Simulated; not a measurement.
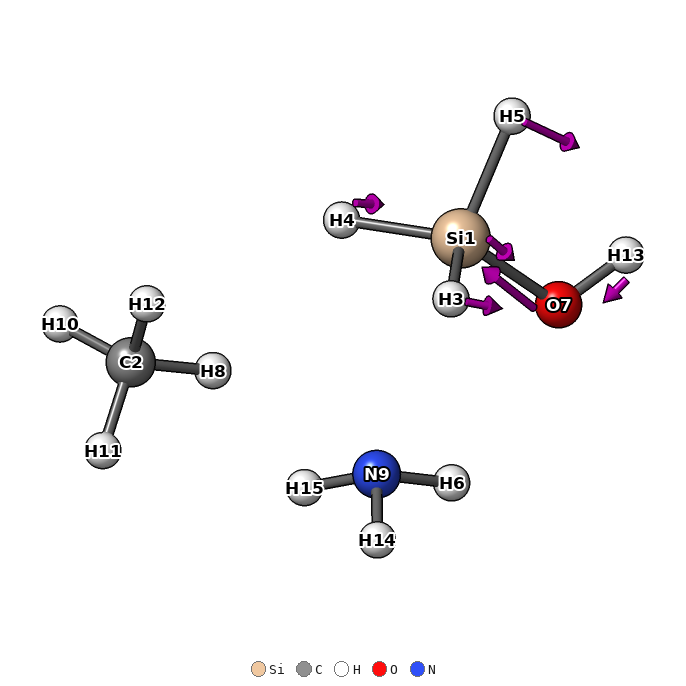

The arrows show one normal mode. Harmonic vibrations computed with RKS PBE0-D4/def2-TZVP at a stationary point of the same level.

Q: Describe the motion.

A: Mostly O–Si stretching.

Q: Estimate its harmonic wavenumber.

A: 849 cm⁻¹; it is mode 16 of 39 counted from the lowest.

Cost: a run of the PBE0-D4/def2-TZVP vibrational analysis behind this (15 atoms in its input) took 97 s of wall time on 8 threads of Arm Neoverse V2. The host was shared, and the program was a development build.
